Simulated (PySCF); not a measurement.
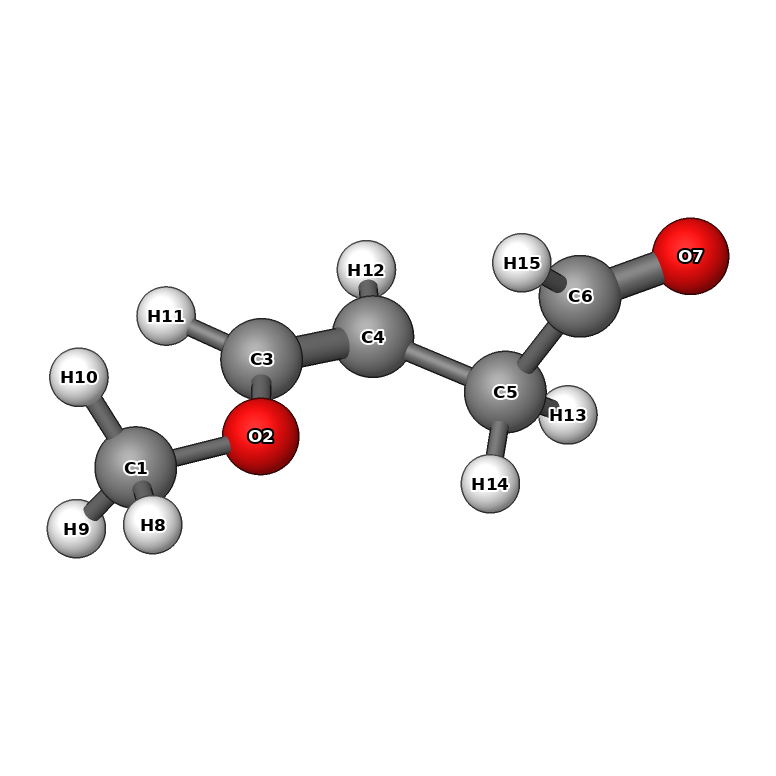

The thickness of each stick grows with its Mayer bond order. The geometry was computed by an optimisation with PBE0-D3(BJ)/def2-SVP. No frequency run is at hand to confirm it as a minimum. Method: PBE0/pcSseg-1 in dimethylsulfoxide (IEF-PCM) (PySCF 2.14.0).

Which bond has the highest Mayer bond order?

Answer. C6–O7, 1.98, at a length of 1.200 Å.

List the Mayer bond orders of C1–O2, C1–H8, C1–H9, C1–H10, O2–C3, C3–C4, C3–H11, C4–C5, C4–H12, C5–C6, C5–H13, C5–H14, C6–O7, C6–H15.

| bond | Mayer order | length (Å) |
| --- | --- | --- |
| C1–O2 | 0.89 | 1.403 |
| C1–H8 | 0.97 | 1.097 |
| C1–H9 | 0.96 | 1.104 |
| C1–H10 | 0.96 | 1.105 |
| O2–C3 | 1.02 | 1.347 |
| C3–C4 | 1.83 | 1.339 |
| C3–H11 | 0.94 | 1.097 |
| C4–C5 | 1.03 | 1.498 |
| C4–H12 | 0.96 | 1.092 |
| C5–C6 | 0.98 | 1.512 |
| C5–H13 | 0.94 | 1.100 |
| C5–H14 | 0.92 | 1.104 |
| C6–O7 | 1.98 | 1.200 |
| C6–H15 | 0.92 | 1.122 |

Time and hardware: the PBE0/pcSseg-1 NMR shielding run behind this (15 atoms in its input) needed 14 s (wall time) on one thread (processor not recorded).
